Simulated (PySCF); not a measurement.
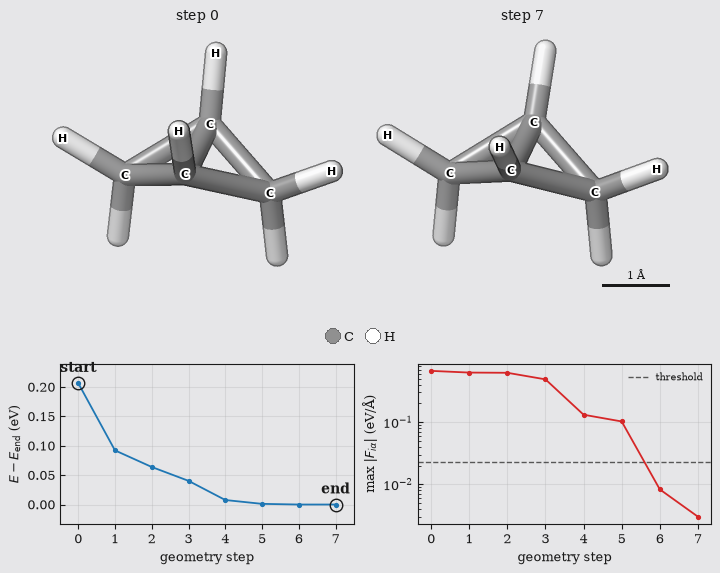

First and last geometry of a relaxation of C4H6, with the history of the run. The picture is a stick view, seen at a tilt.

The start comes from MMFF94s.

Level of theory: PBE0-D3(BJ)/def2-SVP geometry optimisation, gas phase (PySCF 2.14.0, density-fitted response routines). 

Read the history and describe the run.

It converged. After 7 geometry steps the energy has fallen by 0.207 eV. The largest force component goes from 0.67 to 0.003 eV/Å. The largest moves after the best rigid fit, 0.29 Å, are those of H atoms. By element the largest moves are H 0.29 Å, C 0.06 Å. Near-neighbour distances that change, for instance: C–C 1.529 → 1.477 Å, C–H 1.086 → 1.101 Å, C–C 1.487 → 1.492 Å. Bond angles that change, for instance: C–C–H 112.7° → 130.6°, C–C–H 125.2° → 130.3°, C–C–C 61.9° → 59.3°. The run took of the order of 12 core-seconds on a shared host.
